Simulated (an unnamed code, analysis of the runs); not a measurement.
# linear K chain: one bond drawn out, part 3 of 4

Wanted: the passage from contact to tunnelling in a linear K chain.

unnamed code; DFT PBE, plane waves, PAW; relaxation of a chain's period (the session's first sound run).

So far, conductance of the junction (G₀): step 4 (transmission, stretch of the bond -0.2 Å) 0.998; step 5 (stretch of the bond 0.3 Å) 0.994.

### 6. Landauer integrals

This step: Landauer integrals over the computed T(E), interpolated linearly between its energies (analysis of the runs above).

Conductance and thermopower are moments of T(E) over the thermal window; sliding the window along E stands for a gate that leaves T(E) rigid.

This step gave:

| Property | Result |
| --- | --- |
| conductance at 300 K, interpolated from T(E) | 0.9942 G₀ |
| thermopower at 300 K | -0.05888 μV/K |
| Lorenz number over L0 | 0.9989 |

T(E) held rigid; rough near sharp steps of T(E). Table of conductance at 300 K by shift of the leads' level:

```
shift of the leads' level (eV)  conductance at 300 K (G₀)
                         -0.50                      0.917
                         -0.25                      0.985
                          0.00                      0.994
                          0.25                      0.995
                          0.50                      0.997
                          0.75                      0.999
                          1.00                      1.000
                          1.25                       1.50
                          1.50                       2.27
```

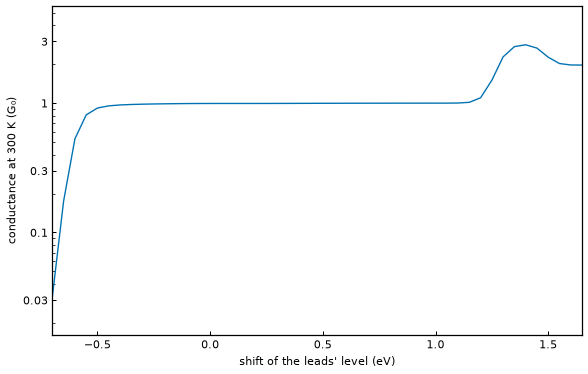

Conductance at 300 K against shift of the leads' level.

T(E) held rigid; rough near sharp steps of T(E). Thermopower at 300 K against shift of the leads' level:

```
shift of the leads' level (eV)  thermopower at 300 K (μV/K)
                        -0.700                         -358
                        -0.550                        -33.2
                        -0.400                        -1.86
                        -0.300                       -0.679
                        -0.150                       -0.301
                         0.000                      -0.0589
                         0.150                      0.00108
                         0.250                      -0.0430
                         0.400                      -0.0868
                         0.550                      -0.0661
                         0.700                      -0.0442
                         0.800                      -0.0348
                         0.950                      -0.0137
                         1.100                        -1.42
                         1.250                        -59.1
                         1.350                        -13.5
                         1.500                         21.7
                         1.650                       -0.512
```

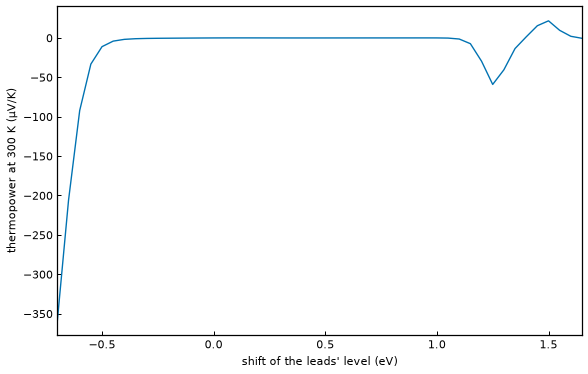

Thermopower at 300 K, plotted against shift of the leads' level.

The two levels move by half the bias each and T(E) is held rigid. Current from the zero-bias T(E) against bias:

```
bias (V)  current from the zero-bias T(E) (μA)
   0.000                                     0
   0.100                                  7.70
   0.200                                  15.4
   0.300                                  23.1
   0.400                                  30.8
   0.500                                  38.5
   0.600                                  46.1
   0.700                                  53.8
   0.800                                  61.4
   0.900                                  69.0
   1.000                                  76.5
   1.100                                  83.7
   1.200                                  90.3
   1.300                                  95.5
   1.400                                  99.7
   1.500                                   104
   1.600                                   107
   1.700                                   111
   1.800                                   115
   1.900                                   119
   2.000                                   123
```

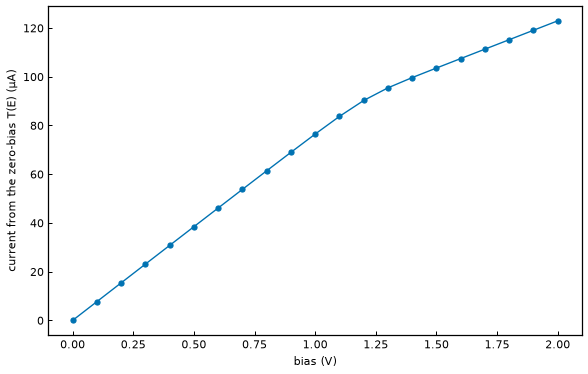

Current from the zero-bias T(E) against bias.

By hand, Mott's formula: S = −(π²k²T/3e) d ln T/dE, and π²k²T/3e = 7.33 μV/K × eV at 300 K. The computed T is 0.993 at -0.075 eV and 0.995 at +0.065 eV, so d ln T/dE ≈ 0.00783 per eV and S ≈ -0.0574 μV/K, against -0.0589 from the integrals.

The thermopower is -0.0589 μV/K. The Lorenz ratio is 1.00, where the Wiedemann-Franz law gives 1. Moving the level by up to 0.1 eV either way gives -0.21 to 0.0040 μV/K.

### 7. Transmission between the leads, stretch of the bond 0.7 Å

This step: DFT PBE, plane waves, PAW; transmission of a junction in a chain (unnamed code).

The bond is now opened by 0.7 Å, the other bonds kept.

The cell differs from the one that the last finished run ended in (c 51.010 → 51.410 Å).

input.yaml reads:

```yaml
crystal:
  lattice:
    - [12.0, 0.0, 0.0]
    - [0.0, 12.0, 0.0]
    - [0.0, 0.0, 51.4102774438]
  atoms:
    - { symbol: K, position: [0.5, 0.5, 0.0] }
    - { symbol: K, position: [0.5, 0.5, 0.08219867] }
    - { symbol: K, position: [0.5, 0.5, 0.164397341] }
    - { symbol: K, position: [0.5, 0.5, 0.246596011] }
    - { symbol: K, position: [0.5, 0.5, 0.328794682] }
    - { symbol: K, position: [0.5, 0.5, 0.410993352] }
    - { symbol: K, position: [0.5, 0.5, 0.506807977] }
    - { symbol: K, position: [0.5, 0.5, 0.589006648] }
    - { symbol: K, position: [0.5, 0.5, 0.671205318] }
    - { symbol: K, position: [0.5, 0.5, 0.753403989] }
    - { symbol: K, position: [0.5, 0.5, 0.835602659] }
    - { symbol: K, position: [0.5, 0.5, 0.91780133] }
kpoints:
  mp_grid: { grid: [1, 1, 3] }
scf:
  occupations: { method: fermi_dirac, width: 0.05 }
hamiltonian:
  xc: pbe
output:
  transmission:
    e_range: [-2, 2]
    de: 0.035
    kmesh: [1, 1]
    reduced_basis: true
    leads: [[11, 0]]
  dos: { projected: true, e_range: [-4, 3] }
  write_potential: true
  write_density: true
  volumetric_format: npy
```

On the command line:

```bash
$ dft run input.yaml --threads 8 --pin off --max-ram 16384MiB --backend cpu --events-out ev --progress --plain --runs-dir out
```

Numbers of over 12 decimals in the logs are rounded to 6 here.

The program printed:

```text
[...]
Crystal: 12 atoms, lattice volume = 7403.080 Å³
Basis set: ecut = 420 eV, 144635 PW (Γ)
Bands: 66, of which v1, the nominal top of the filled ones, is band 54 counted from 1 (53 counted from 0)
Symmetry: 16 space group operations
[...]
k-points: 2 of 3
[...]
basis      : 1265 plane waves across, 65 finite elements along
  points     : 1, standing for a mesh of 1 x 1
[...]
filled         : 1.9 meV over the level at which it is neutral
    channels       : 1.000000e0 a spin
[...]
junction   : crystal 0 to crystal 0, -2.11 to 45.07 Å
    transmission   : 9.643484e-1 a spin
[...]
conductance    : 5.1841e13 S/m² at 300 K (5.1838e13 on every other energy)
[...]
resistance     : 7.0499e-4 Ω µm² beyond half of each lead's own
[key lines of the parts left out:]
SCF converged after 8 iterations
Free energy (F): -18447.651654 eV
Fermi energy:    -1.919893 eV
```

The job ended after 2.7 min (8 threads of Arm Neoverse V2, shared host; peak memory 6 GiB; 9.4 min of CPU time).

The conductance is 0.963 G₀, with 1 channel a spin open in the lead. The conductance is 0.97 times that of the last run that gave one. The lead's Hamiltonian steps by 0.8 meV, which the program lets pass, though it counts in the error estimate.

### 8. Transmission between the leads, stretch of the bond 1.2 Å

The bond is now opened by 1.2 Å, the other bonds kept.

The cell differs from the one that the last finished run ended in (c 51.410 → 51.910 Å).

input.yaml, the sections that differ from step 7:

```yaml
crystal:
  lattice:
    - [12.0, 0.0, 0.0]
    - [0.0, 12.0, 0.0]
    - [0.0, 0.0, 51.9102774438]
  atoms:
    - { symbol: K, position: [0.5, 0.5, 0.0] }
    - { symbol: K, position: [0.5, 0.5, 0.081406933] }
    - { symbol: K, position: [0.5, 0.5, 0.162813865] }
    - { symbol: K, position: [0.5, 0.5, 0.244220798] }
    - { symbol: K, position: [0.5, 0.5, 0.32562773] }
    - { symbol: K, position: [0.5, 0.5, 0.407034663] }
    - { symbol: K, position: [0.5, 0.5, 0.511558405] }
    - { symbol: K, position: [0.5, 0.5, 0.592965337] }
    - { symbol: K, position: [0.5, 0.5, 0.67437227] }
    - { symbol: K, position: [0.5, 0.5, 0.755779202] }
    - { symbol: K, position: [0.5, 0.5, 0.837186135] }
    - { symbol: K, position: [0.5, 0.5, 0.918593067] }
# kpoints, scf, hamiltonian, output: as in step 7
```

The program printed:

```text
[...]
Crystal: 12 atoms, lattice volume = 7475.080 Å³
Basis set: ecut = 420 eV, 146085 PW (Γ)
Bands: 66, of which v1, the nominal top of the filled ones, is band 54 counted from 1 (53 counted from 0)
Symmetry: 16 space group operations
[...]
k-points: 2 of 3
[...]
basis      : 1265 plane waves across, 65 finite elements along
  points     : 1, standing for a mesh of 1 x 1
[...]
filled         : 1.9 meV over the level at which it is neutral
    channels       : 1.000000e0 a spin
[...]
junction   : crystal 0 to crystal 0, -2.11 to 45.57 Å
    transmission   : 8.815916e-1 a spin
[...]
conductance    : 4.7288e13 S/m² at 300 K (4.7279e13 on every other energy)
[...]
resistance     : 2.5621e-3 Ω µm² beyond half of each lead's own
[key lines of the parts left out:]
SCF converged after 9 iterations
Free energy (F): -18447.593285 eV
Fermi energy:    -1.922263 eV
```

Wall time 2.1 min (8 threads); peak memory 6 GiB; 7.6 min of CPU time.

The conductance is 0.879 G₀, with 1 channel a spin open in the lead. The conductance is 0.91 times that of the last run that gave one. The lead's Hamiltonian steps by 1.0 meV, which the program lets pass, though it counts in the error estimate.

### 9. Transmission between the leads, stretch of the bond 1.8 Å

The bond is now opened by 1.8 Å, the other bonds kept.

The cell differs from the one that the last finished run ended in (c 51.910 → 52.510 Å).

input.yaml reads:

```yaml
crystal:
  lattice:
    - [12.0, 0.0, 0.0]
    - [0.0, 12.0, 0.0]
    - [0.0, 0.0, 52.5102774438]
  atoms:
    - { symbol: K, position: [0.5, 0.5, 0.0] }
    - { symbol: K, position: [0.5, 0.5, 0.08047675] }
    - { symbol: K, position: [0.5, 0.5, 0.160953499] }
    - { symbol: K, position: [0.5, 0.5, 0.241430249] }
    - { symbol: K, position: [0.5, 0.5, 0.321906999] }
    - { symbol: K, position: [0.5, 0.5, 0.402383748] }
    - { symbol: K, position: [0.5, 0.5, 0.517139502] }
    - { symbol: K, position: [0.5, 0.5, 0.597616252] }
    - { symbol: K, position: [0.5, 0.5, 0.678093001] }
    - { symbol: K, position: [0.5, 0.5, 0.758569751] }
    - { symbol: K, position: [0.5, 0.5, 0.839046501] }
    - { symbol: K, position: [0.5, 0.5, 0.91952325] }
kpoints:
  mp_grid: { grid: [1, 1, 3] }
scf:
  occupations: { method: fermi_dirac, width: 0.05 }
hamiltonian:
  xc: pbe
output:
  transmission:
    e_range: [-2, 2]
    de: 0.035
    kmesh: [1, 1]
    reduced_basis: true
    leads: [[11, 0]]
  dos: { projected: true, e_range: [-4, 3] }
  write_potential: true
  write_density: true
  volumetric_format: npy
  elf: true
```

The program printed:

```text
[...]
Crystal: 12 atoms, lattice volume = 7561.480 Å³
Basis set: ecut = 420 eV, 147695 PW (Γ)
Bands: 66, of which v1, the nominal top of the filled ones, is band 54 counted from 1 (53 counted from 0)
Symmetry: 16 space group operations
[...]
k-points: 2 of 3
[...]
basis      : 1265 plane waves across, 66 finite elements along
  points     : 1, standing for a mesh of 1 x 1
[...]
filled         : 1.9 meV over the level at which it is neutral
    channels       : 1.000000e0 a spin
[...]
junction   : crystal 0 to crystal 0, -2.11 to 46.17 Å
    transmission   : 7.164310e-1 a spin
[...]
conductance    : 3.8261e13 S/m² at 300 K (3.8243e13 on every other energy)
[...]
resistance     : 7.5516e-3 Ω µm² beyond half of each lead's own
[key lines of the parts left out:]
SCF converged after 9 iterations
Free energy (F): -18447.529466 eV
Fermi energy:    -1.922922 eV
```

Elapsed: 3.8 min, on 8 threads; peak memory 6.1 GiB.

The conductance is 0.711 G₀, with 1 channel a spin open in the lead. The conductance is 0.81 times that of the last run that gave one. The lead's Hamiltonian steps by 1.2 meV, which the program lets pass, though it counts in the error estimate.

### 10. Landauer integrals, box 12 × 12 × 52.5 Å

This step: Landauer integrals over the computed T(E), interpolated linearly between its energies (analysis of the runs above).

Numbers from this step:

| Quantity | Value |
| --- | --- |
| conductance at 300 K, interpolated from T(E) | 0.7105 G₀ |
| thermopower at 300 K | -1.734 μV/K |
| Lorenz number over L0 | 0.9758 |

T(E) held rigid; rough near sharp steps of T(E). Conductance at 300 K against shift of the leads' level:

```
shift of the leads' level (eV)  conductance at 300 K (G₀)
                         -0.50                      0.204
                         -0.25                      0.518
                          0.00                      0.711
                          0.25                      0.705
                          0.50                      0.803
                          0.75                      0.899
                          1.00                      0.975
                          1.25                       1.12
                          1.50                       1.27
```

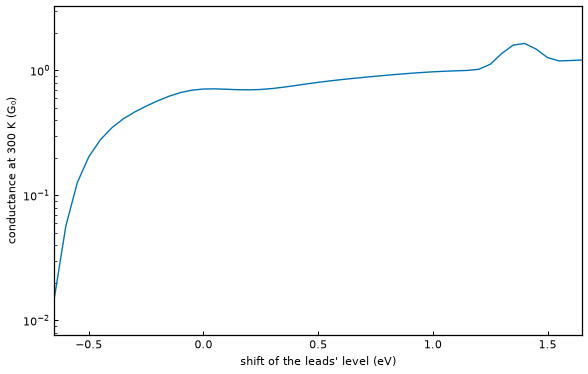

Conductance at 300 K, plotted against shift of the leads' level.

T(E) held rigid; rough near sharp steps of T(E). Table of thermopower at 300 K by shift of the leads' level:

```
shift of the leads' level (eV)  thermopower at 300 K (μV/K)
                        -0.650                         -254
                        -0.500                        -54.2
                        -0.400                        -27.8
                        -0.250                        -15.0
                        -0.100                        -8.09
                         0.050                        0.314
                         0.150                        0.811
                         0.300                        -3.12
                         0.450                        -4.32
                         0.550                        -3.67
                         0.700                        -2.95
                         0.850                        -2.55
                         0.950                        -2.03
                         1.100                        -1.22
                         1.250                        -22.3
                         1.400                         4.87
                         1.500                         16.8
                         1.650                       -0.867
```

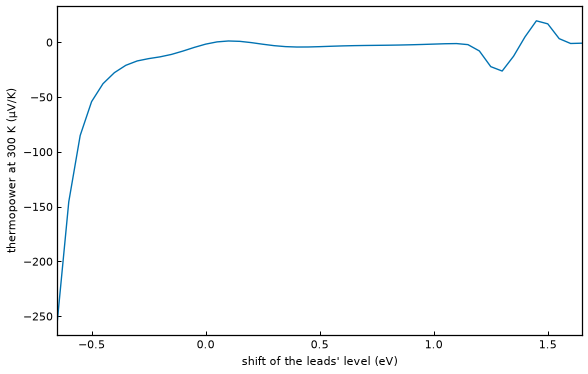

Thermopower at 300 K, plotted against shift of the leads' level.

The two levels move by half the bias each and T(E) is held rigid. Current from the zero-bias T(E) against bias:

```
bias (V)  current from the zero-bias T(E) (μA)
   0.000                                     0
   0.100                                  5.49
   0.200                                  10.9
   0.300                                  16.1
   0.400                                  21.1
   0.500                                  26.0
   0.600                                  30.6
   0.700                                  35.1
   0.800                                  39.5
   0.900                                  43.7
   1.000                                  47.7
   1.100                                  51.5
   1.200                                  55.1
   1.300                                  58.5
   1.400                                  61.9
   1.500                                  65.4
   1.600                                  68.9
   1.700                                  72.5
   1.800                                  76.1
   1.900                                  79.8
   2.000                                  83.6
```

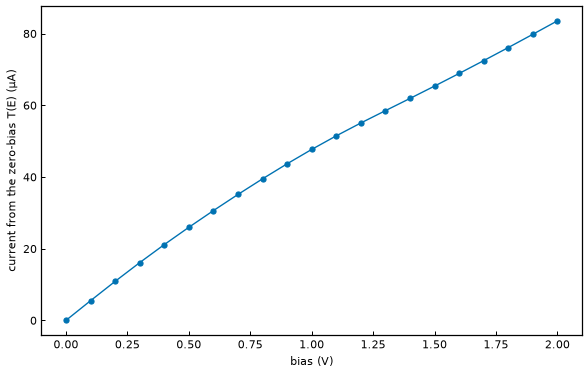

Current from the zero-bias T(E), plotted against bias.

The thermopower is -1.73 μV/K. The Lorenz ratio is 0.98, where the Wiedemann-Franz law gives 1. Moving the level by up to 0.1 eV either way gives -8.1 to 1.1 μV/K.

### 11. Transmission between the leads, stretch of the bond 2.5 Å

This step: DFT PBE, plane waves, PAW; transmission of a junction in a chain (unnamed code).

The bond is now opened by 2.5 Å, the other bonds kept.

The cell differs from the one that the last finished run ended in (c 52.510 → 53.210 Å).

input.yaml reads:

```yaml
crystal:
  lattice:
    - [12.0, 0.0, 0.0]
    - [0.0, 12.0, 0.0]
    - [0.0, 0.0, 53.2102774438]
  atoms:
    - { symbol: K, position: [0.5, 0.5, 0.0] }
    - { symbol: K, position: [0.5, 0.5, 0.07941805] }
    - { symbol: K, position: [0.5, 0.5, 0.158836099] }
    - { symbol: K, position: [0.5, 0.5, 0.238254149] }
    - { symbol: K, position: [0.5, 0.5, 0.317672198] }
    - { symbol: K, position: [0.5, 0.5, 0.397090248] }
    - { symbol: K, position: [0.5, 0.5, 0.523491702] }
    - { symbol: K, position: [0.5, 0.5, 0.602909752] }
    - { symbol: K, position: [0.5, 0.5, 0.682327802] }
    - { symbol: K, position: [0.5, 0.5, 0.761745851] }
    - { symbol: K, position: [0.5, 0.5, 0.841163901] }
    - { symbol: K, position: [0.5, 0.5, 0.92058195] }
kpoints:
  mp_grid: { grid: [1, 1, 3] }
scf:
  occupations: { method: fermi_dirac, width: 0.05 }
hamiltonian:
  xc: pbe
output:
  transmission:
    e_range: [-2, 2]
    de: 0.035
    kmesh: [1, 1]
    reduced_basis: true
    leads: [[11, 0]]
  dos: { projected: true, e_range: [-4, 3] }
  write_potential: true
  write_density: true
  volumetric_format: npy
```

The program printed:

```text
[...]
Crystal: 12 atoms, lattice volume = 7662.280 Å³
Basis set: ecut = 420 eV, 149697 PW (Γ)
Bands: 66, of which v1, the nominal top of the filled ones, is band 54 counted from 1 (53 counted from 0)
Symmetry: 16 space group operations
[...]
k-points: 2 of 3
[...]
basis      : 1265 plane waves across, 67 finite elements along
  points     : 1, standing for a mesh of 1 x 1
[...]
filled         : 2.1 meV over the level at which it is neutral
    channels       : 1.000000e0 a spin
[...]
junction   : crystal 0 to crystal 0, -2.11 to 46.87 Å
    transmission   : 4.695751e-1 a spin
[...]
conductance    : 2.4921e13 S/m² at 300 K (2.4899e13 on every other energy)
[...]
resistance     : 2.1542e-2 Ω µm² beyond half of each lead's own
[key lines of the parts left out:]
SCF converged after 9 iterations
Free energy (F): -18447.476451 eV
Fermi energy:    -1.921533 eV
```

Run time: 4.3 min. Hardware: 8 threads; peak memory 6.1 GiB.

The conductance is 0.463 G₀, with 1 channel a spin open in the lead. The conductance is 0.65 times that of the last run that gave one. The lead's Hamiltonian steps by 1.5 meV, which the program lets pass, though it counts in the error estimate.

### 12. The open system, stretch of the bond 3.3 Å

The bond is now opened by 3.3 Å, the other bonds kept.

The cell differs from the one that the last finished run ended in (c 53.210 → 54.010 Å).

input.yaml, the sections that differ from step 11:

```yaml
crystal:
  lattice:
    - [12.0, 0.0, 0.0]
    - [0.0, 12.0, 0.0]
    - [0.0, 0.0, 54.0102774438]
  atoms:
    - { symbol: K, position: [0.5, 0.5, 0.0] }
    - { symbol: K, position: [0.5, 0.5, 0.07824171] }
    - { symbol: K, position: [0.5, 0.5, 0.15648342] }
    - { symbol: K, position: [0.5, 0.5, 0.234725129] }
    - { symbol: K, position: [0.5, 0.5, 0.312966839] }
    - { symbol: K, position: [0.5, 0.5, 0.391208549] }
    - { symbol: K, position: [0.5, 0.5, 0.530549741] }
    - { symbol: K, position: [0.5, 0.5, 0.608791451] }
    - { symbol: K, position: [0.5, 0.5, 0.687033161] }
    - { symbol: K, position: [0.5, 0.5, 0.765274871] }
    - { symbol: K, position: [0.5, 0.5, 0.84351658] }
    - { symbol: K, position: [0.5, 0.5, 0.92175829] }
# kpoints, scf, hamiltonian, output: as in step 11
```

The program printed:

```text
[...]
Crystal: 12 atoms, lattice volume = 7777.480 Å³
Basis set: ecut = 420 eV, 151997 PW (Γ)
Bands: 66, of which v1, the nominal top of the filled ones, is band 54 counted from 1 (53 counted from 0)
Symmetry: 16 space group operations
[...]
k-points: 2 of 3
[...]
basis      : 1265 plane waves across, 68 finite elements along
  points     : 1, standing for a mesh of 1 x 1
[...]
filled         : 2.3 meV over the level at which it is neutral
    channels       : 1.000000e0 a spin
[...]
junction   : crystal 0 to crystal 0, -2.11 to 47.67 Å
    transmission   : 2.184260e-1 a spin
[...]
conductance    : 1.1526e13 S/m² at 300 K (1.1511e13 on every other energy)
[...]
resistance     : 6.8176e-2 Ω µm² beyond half of each lead's own
[key lines of the parts left out:]
SCF converged after 10 iterations
Free energy (F): -18447.443498 eV
Fermi energy:    -1.918717 eV
```

It took 4.9 min on 8 threads; peak memory 6.3 GiB.

The conductance is 0.214 G₀, with 1 channel a spin open in the lead. The conductance is 0.46 times that of the last run that gave one. The lead's Hamiltonian steps by 1.8 meV, which the program lets pass, though it counts in the error estimate.

(Continued in part 4 of 4.)

[Logs are printed without paths, hosts, clocks, repeated set-up lines and the standing remarks that a program may print on its own settings, such as how far it seeks lower states.]

[Hosts, paths, dates, database ids (printed as entryN), source tags and the programs' standing remarks are cut or masked in the printed files.]
